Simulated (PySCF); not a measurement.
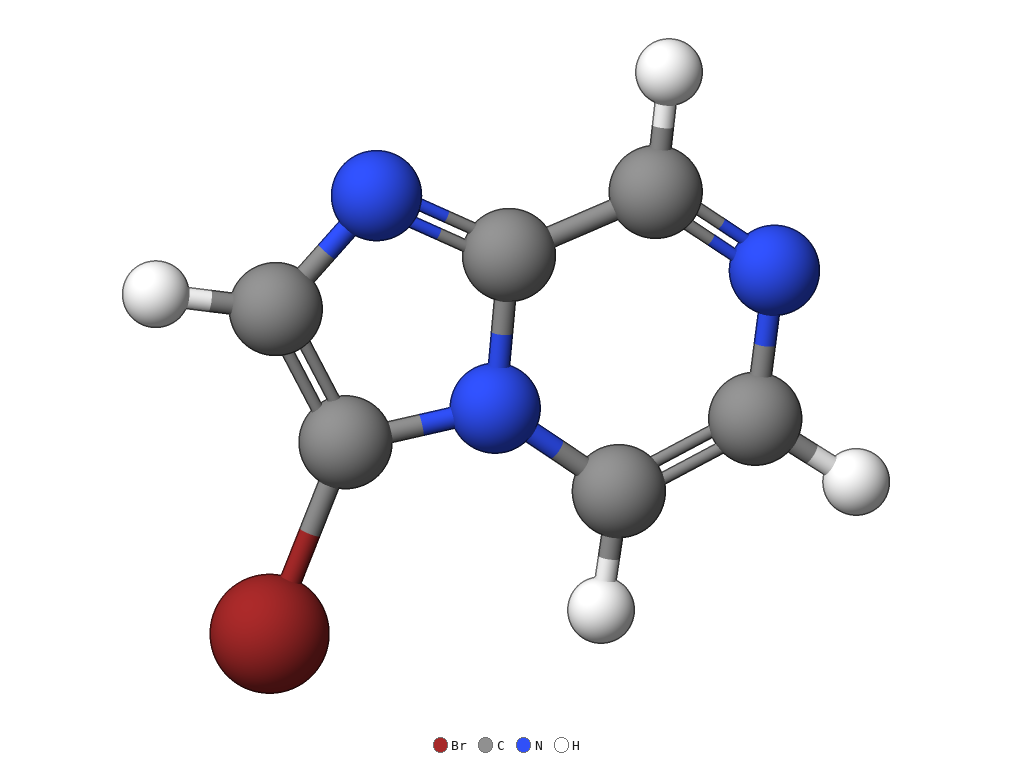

Simulated data, not a measurement (program: PySCF).

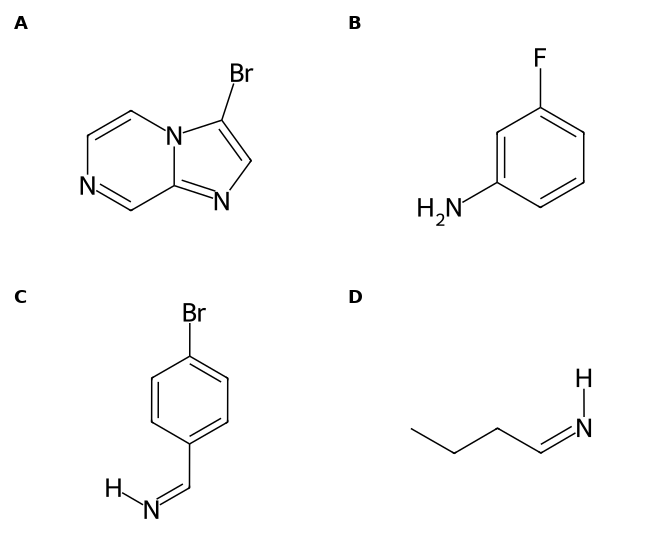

### Which structural formula matches the 3D model?

A, `Brc1cnc2cnccn12`.

Cost: 4 timed runs behind this (inputs of 14 to 15 atoms) needed 50 s to 2.7 min of wall time each, on one thread (processor not recorded).
